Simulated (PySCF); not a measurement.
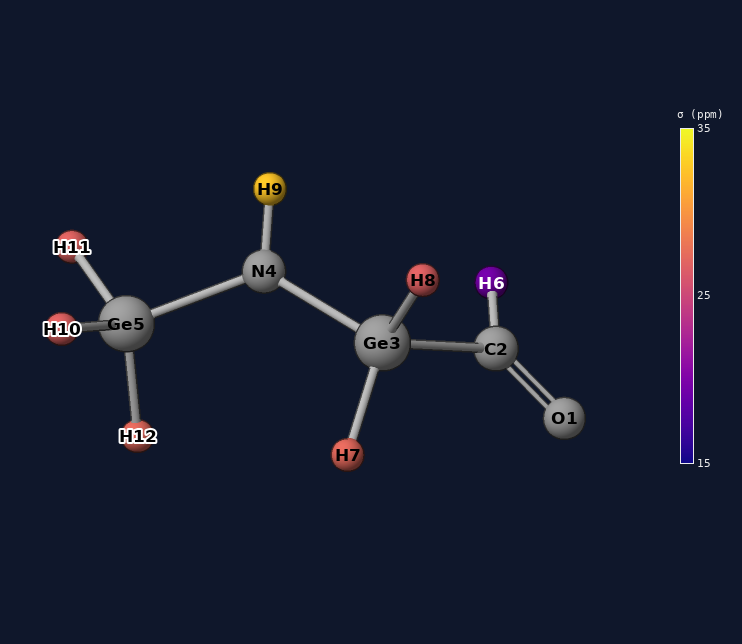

Atoms are coloured by their isotropic NMR shieldings (H only, the others grey). Geometry: an image of a reaction path computed with GFN2-xTB, not a minimum. Method: GIAO PBE0/pcSseg-1 NMR shielding, non-relativistic, gas phase (PySCF 2.14.0).

Give the isotropic NMR shieldings of the H atoms atom by atom.

```json
{"atom": "H6", "σ (ppm)": "19.51"}
{"atom": "H7", "σ (ppm)": "27.41"}
{"atom": "H8", "σ (ppm)": "26.85"}
{"atom": "H9", "σ (ppm)": "32.55"}
{"atom": "H10", "σ (ppm)": "26.95"}
{"atom": "H11", "σ (ppm)": "27.02"}
{"atom": "H12", "σ (ppm)": "27.35"}
```

Run time: the PBE0/pcSseg-1 NMR shielding run behind this (12 atoms in its input) took 15 s of wall time on one thread of AMD EPYC 9R14, with a peak memory of 0.8 GiB. The host was shared with other jobs.
